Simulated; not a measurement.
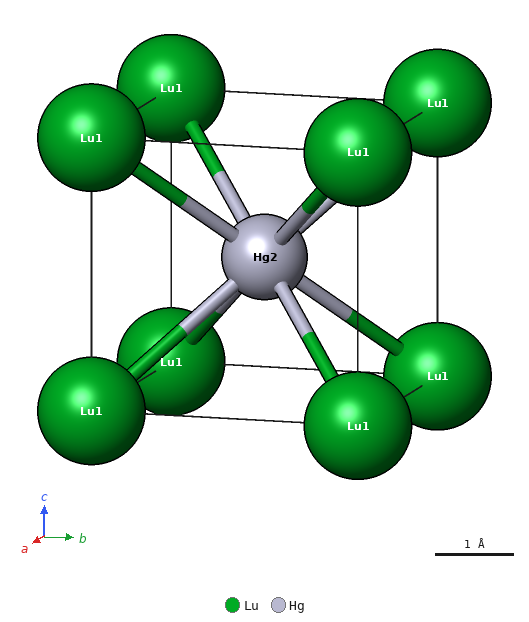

The structure (ball-and-stick view of the cell of the calculation, seen slightly off an axis; atoms are numbered from 1 in the order of the input). An atom can appear more than once, as a periodic image.

# LuHg: single-point calculation

The run: single-point calculation of LuHg (Pm-3m, 2 atoms in the cell). Method and program: DFT r2SCAN, scalar-relativistic, plane waves, PAW, no spin polarisation.

Figures and captions count atoms from 1; the log counts them from 0 in places.

Output:
```
Engine: dft, aarch64-unknown-linux-gnu
Pseudopotentials: kind: paw
Pseudopotential: Lu, paw, valence charge 25, recommended cutoff 500 eV (meta_gga), Lu.paw
Pseudopotential: Hg, paw, valence charge 20, recommended cutoff 500 eV (meta_gga), Hg.paw
Functional definition: r2SCAN
  parameter k0 = 0.174
  parameter k1 = 0.065
  parameter a1 = 4.9479
  exchange = r2scan_x(k0 = k0, k1 = k1, a1 = a1)
  correlation = r2scan_c
Crystal: 2 atoms, lattice volume = 46.929 Å³
Basis set: ecut = 500 eV, 1213 PW (Γ), exchange–correlation on 108×108×108 points (64 copies of the dense FFT grid, shifted against one another)
Bands: 27, of which v1, the nominal top of the filled ones, is band 23 counted from 1 (22 counted from 0)
Symmetry: 48 space group operations
Space group: Pm-3m (ITA 221), of the structure as read, at distance tolerance 3.6e-5 Å
k-points: 56 of 1000
Non-local potential: Lu, projectors of the file, l = 0: 3, l = 1: 2, l = 2: 2, l = 3: 3
Non-local potential: Hg, projectors of the file, l = 0: 3, l = 1: 2, l = 2: 2, l = 3: 1
PAW form: soft (Blöchl's): semilocal exchange-correlation on the pseudo side does not see the compensation charge
PAW frozen core: Lu, regenerated for the run's functional (the file was generated under x = pbe(κ = 0.804, μ = 0.2195149727645171), c = pbe(β = 0.06672455060314922))
PAW frozen core: Hg, regenerated for the run's functional (the file was generated under x = pbe(κ = 0.804, μ = 0.2195149727645171), c = pbe(β = 0.06672455060314922))
PAW one-centre angular grid: Lu, 974 points (default); XC on 160 Gauss nodes
PAW one-centre angular grid: Hg, 590 points (default); XC on 160 Gauss nodes
Initial density: superposition of atomic densities (neutral atoms: chi_scale 0, normalization atom), corrected by the library's trained network
Initial wavefunctions: pseudopotential atomic-orbital guess
Functional: x = r2scan, c = r2scan; τ floored in thin density (d = 2e-4 eV/Å³)
SCF iter   1: F=—  HF=-28572.581639 eV  |F-HF|=—  |Δ(HF+E_count)|=         —  Δρ=9.67e-3  dr2=3.90e-2  dr2_τ=1.81e-2  ethr=1.77e-3  ⟨swp⟩=5.1  Hψ=7478  notcnv=0
preconditioner: auto → Kerker (q_TF=auto, 2.709 Å⁻¹)  [metal: Δε(μ)=0.043 eV  Ē_g=13.099 eV  σ=0.050 eV  W_gap=0.43  n_scr=18 (ndim 8)  ℏωp=32.1 eV  f_vac=0.000  D(μ)=1.18/eV (n_scr^D=6)]
SCF iter   2: F=—  HF=-28572.583596 eV  |F-HF|=—  |Δ(HF+E_count)|=   1.96e-3  Δρ=6.36e-3  dr2=2.14e-2  dr2_τ=3.32e-3  ethr=8.66e-5  ⟨swp⟩=3.2  Hψ=4488  notcnv=0  defer=20
SCF iter   3: F=—  HF=-28572.571762 eV  |F-HF|=—  |Δ(HF+E_count)|=   1.18e-2  Δρ=3.89e-3  dr2=1.00e-2  dr2_τ=3.82e-4  ethr=4.76e-5  ⟨swp⟩=2.9  Hψ=3086  notcnv=0  defer=20
SCF iter   4: F=—  HF=-28572.570522 eV  |F-HF|=—  |Δ(HF+E_count)|=   1.24e-3  Δρ=8.74e-4  dr2=5.99e-4  dr2_τ=4.20e-5  ethr=2.23e-5  ⟨swp⟩=2.0  Hψ=2418  notcnv=0  defer=20
SCF iter   5: F=—  HF=-28572.570571 eV  |F-HF|=—  |Δ(HF+E_count)|=   4.90e-5  Δρ=3.04e-4  dr2=6.28e-5  dr2_τ=1.10e-6  ethr=1.33e-6  ⟨swp⟩=2.1  Hψ=2546  notcnv=0  defer=20
SCF iter   6: F=—  HF=-28572.570552 eV  |F-HF|=—  |Δ(HF+E_count)|=   1.96e-5  Δρ=1.17e-4  dr2=5.15e-6  dr2_τ=6.41e-7  ethr=1.40e-7  ⟨swp⟩=3.3  Hψ=3548  notcnv=0  defer=20
SCF iter   7: F=—  HF=-28572.570552 eV  |F-HF|=—  |Δ(HF+E_count)|=   1.18e-7  Δρ=2.38e-5  dr2=3.83e-7  dr2_τ=5.88e-8  ethr=1.14e-8  ⟨swp⟩=2.1  Hψ=2748  notcnv=0  defer=20
SCF iter   8: F=-28572.570552 eV  HF=-28572.570552 eV  |F-HF|=4.75e-8  |Δ(HF+E_count)|=   1.47e-7  Δρ=1.05e-5  dr2=4.94e-8  dr2_τ=3.90e-9  ethr=2.22e-10  ⟨swp⟩=9.7  Hψ=9204  notcnv=0
SCF 1 converged in 8 iterations: F = -28572.570552 eV  dr2 = 4.94e-8
  greatest PAW one-centre occupation: 1.002 electrons in one spin orbital (limit 2), on the Hg atom at site 1 (counted from 0), in its partial waves of l = 0
```

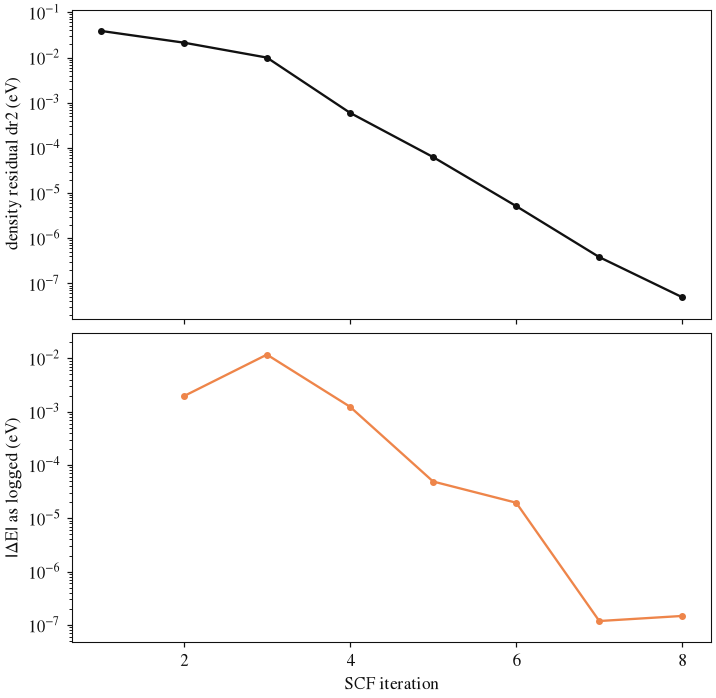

Convergence of the self-consistent field: density residual dr2 and size of the energy change against the SCF iteration. The residual falls at every step.

```
SCF converged after 8 iterations
Free energy (F): -28572.570552 eV
Harris-Foulkes:  -28572.570552 eV  (|F-HF|=4.75e-8)
Internal energy: -28572.568858 eV  (E = F + TS)
E sigma→0 (E₀):  -28572.569705 eV
Entropy (-TS):   -0.001693 eV (-0.847 meV/atom)
Fermi energy:    16.894888 eV
--- Per-component energies (eV) ---
  E_band       = -341.703466
  E_kinetic    = 1022.539123
  E_local      = -8744.189461  (includes V_loc(G=0)·N_el)
  E_nonlocal   = 640.036846
  E_hartree    = 3690.936075
  E_xc         = -424.334662
  E_vxc        = -584.891419  (∫ρ·V_xc dr)
  E_paw        = -17352.332051  (= ΣΔE_a)
  E_vpaw       = -93.580458  (= ΣTr[D̂ρ^β])
  E_aug_tail   = 0.000406  (compensation charges beyond the density's cutoff)
  E_vtau       = 36.506513  (kinetic-family band-sum trace: ∫τ·v_τ [+ j·A + Jᵃ·Aᵃ] dr)
  E_ewald      = -7405.753730
  E_core_change = 0.528595  (= ΣΔE_core)
  E_smearing   = -0.001693  (= −TS)
  E_closure    = 0.000000  (closes the sum)
  Σ components = -28572.570552   (vs F -28572.570552, Δ=0.00e0)
--- Forces (eV/Å), atoms counted from 1 ---
  atom   1  Lu    -0.00000000     0.00000000     0.00000000
  atom   2  Hg     0.00000000    -0.00000000     0.00000000
  max |Σ_I F_I| component: 1.64e-28 eV/Å
--- Stress (GPa, compression-positive) ---
        0.848744      -0.000000       0.000000
        0.000000       0.848744      -0.000000
        0.000000       0.000000       0.848744
  P = ⅓ Tr σ = 0.8487 GPa (8.487 kbar)
--- Band table (eV; the first three rows and the last of 56) ---
  k-point 0: bands = ["-101.3052", "-49.0791", "-49.0791", "-49.0791", "-41.8424", "-11.7894", "-11.7894", "-11.7894", "7.5396", "8.3443", "8.3443", "9.0696", "9.0696", "9.0696", "11.0378", "11.0378", "11.0378", "11.0459", "11.0459", "11.0459", "11.0638", "17.4445", "17.4445", "21.4530", "21.4530", "21.4530", "21.5295"]
  k-point 1: bands = ["-101.3052", "-49.0795", "-49.0791", "-49.0791", "-41.8418", "-11.8073", "-11.7882", "-11.7882", "7.6970", "8.3592", "8.4041", "9.0510", "9.0510", "9.0729", "11.0404", "11.0404", "11.0404", "11.0421", "11.0502", "11.0502", "11.0682", "17.2979", "17.4147", "20.3809", "20.3809", "20.7801", "21.4977"]
  k-point 2: bands = ["-101.3052", "-49.0806", "-49.0790", "-49.0790", "-41.8404", "-11.8538", "-11.7850", "-11.7850", "8.1125", "8.3986", "8.6146", "9.0031", "9.0031", "9.0816", "11.0332", "11.0468", "11.0468", "11.0476", "11.0614", "11.0614", "11.0798", "16.4931", "17.3351", "19.4566", "19.4566", "20.3181", "21.4146"]
  k-point 55: bands = ["-101.3050", "-49.0828", "-49.0828", "-49.0828", "-41.8258", "-11.9276", "-11.9276", "-11.9276", "8.6046", "8.6046", "8.6046", "9.5541", "9.5541", "10.9685", "11.0392", "11.0392", "11.0392", "11.0662", "11.0662", "11.0662", "14.6119", "14.6119", "14.6119", "15.1396", "22.3637", "22.3637", "22.3637"]
```

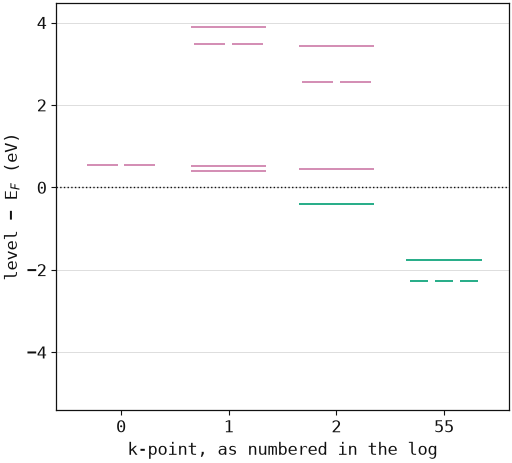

Kohn–Sham levels near the Fermi level (dotted) at the few k-points that the log prints; levels within 0.02 eV of each other stand side by side. The system is metallic on the full mesh.

The run was set up as follows.

Input file:
```yaml
crystal:
  lattice:
    - [3.6069977059, 0.0, 0.0]
    - [0.0, 3.6069977059, 0.0]
    - [0.0, 0.0, 3.6069977059]
  atoms:
    - { symbol: Lu, position: [0.0, 0.0, 0.0] }
    - { symbol: Hg, position: [0.5, 0.5, 0.5] }
basis:
  ecutwfc: 500
  ecutrho_ratio: 4
kpoints:
  mp_grid: { grid: [10, 10, 10] }
hamiltonian:
  xc: r2scan
scf:
  occupations: { method: gaussian, width: 0.05 }
output:
  forces: true
  stress: true
  eigenvalues: true
```

Launched with:
```bash
dft run input.yaml --threads 4 --pin off --max-ram 9216MiB --backend cpu --events-out ev --progress --plain --runs-dir out
```

Results in brief:

- outcome: converged
- space group (tolerance 0.01 Å): Pm-3m (221)
- electrons treated: 45
- free energy: −28572.5706 eV
- Fermi energy: 16.895 eV
- gap on the k-point mesh: none (metallic)
- pressure: 0.85 GPa
- largest force (length of the vector): under 0.001 eV/Å
- hardware: 4 threads of Arm Neoverse V1, 24 GiB of memory available, shared host
- wall time: 4.9 s (CPU time 17 s)
- peak memory: 0.48 GiB

Notes:

Spin–orbit coupling is left out, which matters for Hg.
